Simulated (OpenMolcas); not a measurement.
**Excited-state calculation, with input and output: C3H8O2 (part 1 of 2)**

C3H8O2, multiplicity 3, computed with CASPT2/ANO-RCC-VDZP, DKH2 (OpenMolcas 26.06).

The geometry is that of the parent species in another charge or spin state. The geometry comes from this level: PBE0-D4/def2-TZVP.

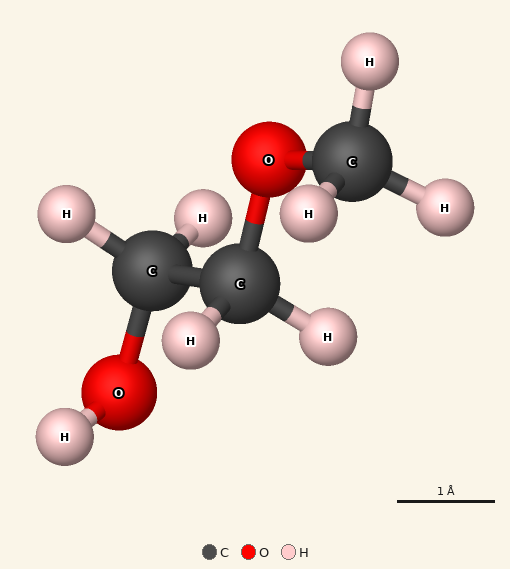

*The input geometry (ball-and-stick view, seen at a tilt).*

Bond lengths as drawn: C–C 1.51 Å, C–H 1.09 to 1.10 Å, C–O 1.40 to 1.41 Å and H–O 0.96 Å.

## Input
```
* C3H8O2 CASPT2

&GATEWAY
 Coord
 13
 angstrom
 C        1.500200       1.121600       0.970800
 O        0.162300       0.848100       0.662000
 C        0.024000      -0.208700      -0.245700
 C       -1.449900      -0.403900      -0.532700
 O       -1.668200      -1.449700      -1.452500
 H        1.513200       1.951300       1.677800
 H        1.992500       0.253600       1.431600
 H        2.070300       1.406800       0.075800
 H        0.451300      -1.136400       0.173800
 H        0.558800       0.001400      -1.184200
 H       -1.986600      -0.567200       0.410500
 H       -1.854700       0.501700      -0.988300
 H       -1.427800      -2.279900      -1.033700
 Basis
 ANO-RCC-VDZP
 Group
 NoSym
 RICD

&SEWARD

&RASSCF
 FileOrb
 $CurrDir/step2.RasOrb
 Spin
 3
 Nactel
 2 0 0
 Inactive
 20
 Ras2
 2
 OrbListing
 Nothing

&CASPT2
 Imaginary
 0.2

&RASSI
 NrOfJobIphs
 1 all
 IphNames
 JOBMIX
 EJob
```

Launched with:
```bash
export MOLCAS_MEM=1860
pymolcas step4.inp > step4.log
```

## Output
```
--- Start Module: gateway ---

                                              &GATEWAY

                       available to each process: 1.9 GB of memory, 1 thread

++    Symmetry information:
      ---------------------

                    Character Table for C1

                             E
                    a        1  x, y, xy, Rz, z, xz, Ry, yz, Rx, I
--

++    Basis set information:
      ----------------------

      Basis set label: C.ANO-RCC...3S2P1D.

      Electronic valence basis set:
      ------------------
      Associated Effective Charge   6.000000 au
      Associated Actual Charge      6.000000 au
      Nuclear Model: Point charge

      Shell  nPrim  nBasis  Cartesian Spherical Contaminant
         s      14       3        X
         p       9       2        X
         d       4       1                 X

      Basis set label: O.ANO-RCC...3S2P1D.

      Electronic valence basis set:
      ------------------
      Associated Effective Charge   8.000000 au
      Associated Actual Charge      8.000000 au
      Nuclear Model: Point charge

      Shell  nPrim  nBasis  Cartesian Spherical Contaminant
         s      14       3        X
         p       9       2        X
         d       4       1                 X

      Basis set label: C.ANO-RCC...3S2P1D.

      Electronic valence basis set:
      ------------------
      Associated Effective Charge   6.000000 au
      Associated Actual Charge      6.000000 au
      Nuclear Model: Point charge

      Shell  nPrim  nBasis  Cartesian Spherical Contaminant
         s      14       3        X
         p       9       2        X
         d       4       1                 X

      Basis set label: O.ANO-RCC...3S2P1D.

      Electronic valence basis set:
      ------------------
      Associated Effective Charge   8.000000 au
      Associated Actual Charge      8.000000 au
      Nuclear Model: Point charge

      Shell  nPrim  nBasis  Cartesian Spherical Contaminant
         s      14       3        X
         p       9       2        X
         d       4       1                 X

      Basis set label: H.ANO-RCC...2S1P.

      Electronic valence basis set:
      ------------------
      Associated Effective Charge   1.000000 au
      Associated Actual Charge      1.000000 au
      Nuclear Model: Point charge

      Shell  nPrim  nBasis  Cartesian Spherical Contaminant
         s       8       2        X
         p       4       1        X
--

++    Molecular structure info:
      -------------------------

                    ************************************************
                    **** Cartesian Coordinates / bohr, angstrom ****
                    ************************************************

     Center  Label                x              y              z                     x              y              z
        1      C1               2.834967       2.119517       1.834546              1.500200       1.121600       0.970800
        2      O2               0.306703       1.602677       1.250999              0.162300       0.848100       0.662000
        3      C3               0.045353      -0.394386      -0.464306              0.024000      -0.208700      -0.245700
        4      C4              -2.739914      -0.763260      -1.006657             -1.449900      -0.403900      -0.532700
        5      O5              -3.152441      -2.739536      -2.744827             -1.668200      -1.449700      -1.452500
        6      H6               2.859534       3.687423       3.170582              1.513200       1.951300       1.677800
        7      H7               3.765279       0.479235       2.705332              1.992500       0.253600       1.431600
        8      H8               3.912300       2.658467       0.143241              2.070300       1.406800       0.075800
        9      H9               0.852833      -2.147485       0.328434              0.451300      -1.136400       0.173800
       10      H10              1.055979       0.002646      -2.237814              0.558800       0.001400      -1.184200
       11      H11             -3.754130      -1.071853       0.775733             -1.986600      -0.567200       0.410500
       12      H12             -3.504875       0.948076      -1.867616             -1.854700       0.501700      -0.988300
       13      H13             -2.698151      -4.308387      -1.953410             -1.427800      -2.279900      -1.033700

                    ***************************************
                    *    InterNuclear Distances / bohr    *
                    ***************************************

               1 C1            2 O2            3 C3            4 C4            5 O5            6 H6
    1 C1       0.000000
    2 O2       2.645708        0.000000
    3 C3       4.402996        2.645530        0.000000
    4 C4       6.889277        4.469512        2.861456        0.000000
    5 O5       8.968284        6.840110        4.574538        2.664034        0.000000
    6 H6       2.060079        3.814173        6.147616        8.283219       10.603853        0.000000
    7 H7       2.077083        3.916499        4.964641        7.592114        9.376544        3.365903
    8 H8       2.076445        3.916906        4.964101        7.568516        9.348259        3.366283
    9 H9       4.940094        3.900397        2.086580        4.075093        5.083078        6.793438
   10 H10      4.922404        3.910668        2.079502        4.063393        5.048507        6.788309
   11 H11      7.397440        4.885626        4.053730        2.073831        3.941768        8.492735
   12 H12      7.434506        4.968137        4.046678        2.062786        3.806861        8.566981
   13 H13      9.288808        7.364649        5.006361        3.669606        1.814942       11.003459

               7 H7            8 H8            9 H9           10 H10          11 H11          12 H12
    7 H7       0.000000
    8 H8       3.366746        0.000000
    9 H9       4.586026        5.700158        0.000000
   10 H10      5.657043        4.569615        3.354096        0.000000
   11 H11      7.916485        8.549238        4.751965        5.776950        0.000000
   12 H12      8.601559        7.872958        5.778820        4.672502        3.336095        0.000000
   13 H13      9.295220        9.830110        4.741919        5.723581        4.363309        5.318699

              13 H13
   13 H13      0.000000

                    *******************************************
                    *    InterNuclear Distances / angstrom    *
                    *******************************************

               1 C1            2 O2            3 C3            4 C4            5 O5            6 H6
    1 C1       0.000000
    2 O2       1.400049        0.000000
    3 C3       2.329965        1.399954        0.000000
    4 C4       3.645648        2.365164        1.514217        0.000000
    5 O5       4.745811        3.619631        2.420741        1.409746        0.000000
    6 H6       1.090147        2.018373        3.253178        4.383291        5.611318        0.000000
    7 H7       1.099145        2.072522        2.627175        4.017574        4.961853        1.781159
    8 H8       1.098808        2.072737        2.626889        4.005086        4.946885        1.781360
    9 H9       2.614185        2.064001        1.104171        2.156446        2.689849        3.594932
   10 H10      2.604824        2.069437        1.100425        2.150255        2.671555        3.592218
   11 H11      3.914557        2.585362        2.145142        1.097424        2.085894        4.494162
   12 H12      3.934171        2.629025        2.141410        1.091579        2.014504        4.533451
   13 H13      4.915425        3.897204        2.649252        1.941872        0.960426        5.822780

               7 H7            8 H8            9 H9           10 H10          11 H11          12 H12
    7 H7       0.000000
    8 H8       1.781605        0.000000
    9 H9       2.426821        3.016394        0.000000
   10 H10      2.993578        2.418136        1.774911        0.000000
   11 H11      4.189224        4.524062        2.514632        3.057030        0.000000
   12 H12      4.551749        4.166190        3.058020        2.472581        1.765386        0.000000
   13 H13      4.918819        5.201870        2.509316        3.028788        2.308963        2.814534

              13 H13
   13 H13      0.000000

                    **************************************
                    *    Valence Bond Angles / degree    *
                    **************************************
                          Atom centers                 Phi
                      2 O2       1 C1       6 H6       107.65
                      2 O2       1 C1       7 H7       111.48
                      2 O2       1 C1       8 H8       111.52
                      6 H6       1 C1       7 H7       108.89
                      6 H6       1 C1       8 H8       108.94
                      7 H7       1 C1       8 H8       108.30
                      1 C1       2 O2       3 C3       112.64
                      2 O2       3 C3       4 C4       108.44
                      2 O2       3 C3       9 H9       110.47
                      2 O2       3 C3      10 H10      111.15
                      4 C4       3 C3       9 H9       109.90
                      4 C4       3 C3      10 H10      109.63
                      9 H9       3 C3      10 H10      107.24
                      3 C3       4 C4       5 O5       111.72
                      3 C3       4 C4      11 H11      109.41
                      3 C3       4 C4      12 H12      109.46
                      5 O5       4 C4      11 H11      112.00
                      5 O5       4 C4      12 H12      106.60
                     11 H11      4 C4      12 H12      107.51
                      4 C4       5 O5      13 H13      108.54

           ***************************************************************
           *              Valence Dihedral Angles / degree               *
           ***************************************************************
                    Atom centers                       Phi1     Phi2     Theta
           3 C3       2 O2       1 C1       6 H6        112.64   107.65   179.99
           3 C3       2 O2       1 C1       7 H7        112.64   111.48   -60.65
           3 C3       2 O2       1 C1       8 H8        112.64   111.52    60.55
           1 C1       2 O2       3 C3       4 C4        112.64   108.44  -178.87
           1 C1       2 O2       3 C3       9 H9        112.64   110.47    60.63
           1 C1       2 O2       3 C3      10 H10       112.64   111.15   -58.29
           2 O2       3 C3       4 C4       5 O5        108.44   111.72   179.51
           2 O2       3 C3       4 C4      11 H11       108.44   109.41   -55.89
           2 O2       3 C3       4 C4      12 H12       108.44   109.46    61.67
           9 H9       3 C3       4 C4      11 H11       109.90   109.41    64.96
           9 H9       3 C3       4 C4      12 H12       109.90   109.46  -177.48
          10 H10      3 C3       4 C4      11 H11       109.63   109.41  -177.41
          10 H10      3 C3       4 C4      12 H12       109.63   109.46   -59.85
           5 O5       4 C4       3 C3       9 H9        111.72   109.90   -59.65
           5 O5       4 C4       3 C3      10 H10       111.72   109.63    57.98
           3 C3       4 C4       5 O5      13 H13       111.72   108.54    67.82
          11 H11      4 C4       5 O5      13 H13       112.00   108.54   -55.32
          12 H12      4 C4       5 O5      13 H13       106.60   108.54  -172.65
--

            Nuclear Potential Energy            189.56625561 au

--- Stop Module: gateway /rc=_RC_ALL_IS_WELL_ ---

--- Start Module: seward ---

                                              &SEWARD

                       available to each process: 1.9 GB of memory, 1 thread

               SEWARD will generate:
                  Multipole Moment integrals up to order  2
                  Kinetic Energy integrals
                  Nuclear Attraction integrals (point charge)
                  One-Electron Hamiltonian integrals
                  Velocity integrals
                  Relativistic Douglas-Kroll-Hess integrals:
                    - Parametrization         : EXP
                    - DKH order of Hamiltonian: 2
                    - DKH order of Properties : 0
                         - multipole moment operators
                         - electric potential operators
                         - contact operators
                  Orbital angular momentum around ( -0.5434  -0.0840  -0.2427 )
                  Velocity quadrupole around ( -0.5434  -0.0840  -0.2427 )
                  Atomic mean-field integrals
                  RI decomposed two-electron repulsion integrals stored Cholesky style
                   - acCD auxiliary basis
                   - CD Threshold:   1.00E-04

                   Integrals are discarded if absolute value <: 1.00E-14
                   Integral cutoff threshold is set to       <: 1.00E-16

            Nuclear Potential Energy            189.56625561 au

      Basis set specifications :
      Symmetry species         a
      Basis functions          110

--- Stop Module: seward /rc=_RC_ALL_IS_WELL_ ---
--- Module seward spent 3 seconds ---

--- Start Module: rasscf ---

                                              &RASSCF

                       available to each process: 1.9 GB of memory, 1 thread

      Header of the ONEINT file:
      --------------------------

      OrdInt status: non-squared

      Cartesian coordinates in angstrom:
      -----------------------------------------------------
      No.  Label        X            Y            Z
      -----------------------------------------------------
       1   C1         1.50020000   1.12160000   0.97080000
       2   O2         0.16230000   0.84810000   0.66200000
       3   C3         0.02400000  -0.20870000  -0.24570000
       4   C4        -1.44990000  -0.40390000  -0.53270000
       5   O5        -1.66820000  -1.44970000  -1.45250000
       6   H6         1.51320000   1.95130000   1.67780000
       7   H7         1.99250000   0.25360000   1.43160000
       8   H8         2.07030000   1.40680000   0.07580000
       9   H9         0.45130000  -1.13640000   0.17380000
      10   H10        0.55880000   0.00140000  -1.18420000
      11   H11       -1.98660000  -0.56720000   0.41050000
      12   H12       -1.85470000   0.50170000  -0.98830000
      13   H13       -1.42780000  -2.27990000  -1.03370000
      -----------------------------------------------------
      Nuclear repulsion energy =  189.56625561

++    Wave function specifications:
      -----------------------------

      Number of closed shell electrons          40
      Number of electrons in active shells       2
      Max number of holes in RAS1 space          0
      Max nr of electrons in RAS3 space          0
      Number of inactive orbitals               20
      Number of active orbitals                  2
      Number of secondary orbitals              88
      Spin quantum number                      1.0
      State symmetry                             1
--

++    Orbital specifications:
      -----------------------

      Symmetry species                           1
                                                 a
      Frozen orbitals                            0
      Inactive orbitals                         20
      Active orbitals                            2
      RAS1 orbitals                              0
      RAS2 orbitals                              2
      RAS3 orbitals                              0
      Secondary orbitals                        88
      Deleted orbitals                           0
      Number of basis functions                110
--

++    CI expansion specifications:
      ----------------------------

      Number of CSFs                             1
      Number of determinants                     1
      Number of root(s) required                 1
      Root chosen for geometry opt.              1
      CI root used                               1

      highest root included in the CI            1
      max. size of the explicit Hamiltonian      1
--

++    Optimization specifications:
      ----------------------------

      RASSCF algorithm: LK RI/DF
      Maximum number of macro iterations       200
      Maximum number of SX iterations          100
      Threshold for RASSCF energy            1.000E-08
      Threshold for max MO rotation          1.000E-01
      Threshold for max BLB element          1.000E-04
      Level shift parameter                  5.000E-01
      Make Quasi-Newton update
--

      The MO-coefficients are taken from the file:
      step2.RasOrb
      Title: RASSCF average (pseudo-natural) orbitals

      Total molecular charge    0.00

      ************************************************************************************************************************
      *                                            Wave function control section                                             *
      ************************************************************************************************************************

                                         RASSCF iterations: Energy and convergence statistics
                                         ----------------------------------------------------
```

The OpenMolcas run behind this (13 atoms in its input) took 12 s (wall time) on one thread of Arm Neoverse V2. The host was shared with other jobs.
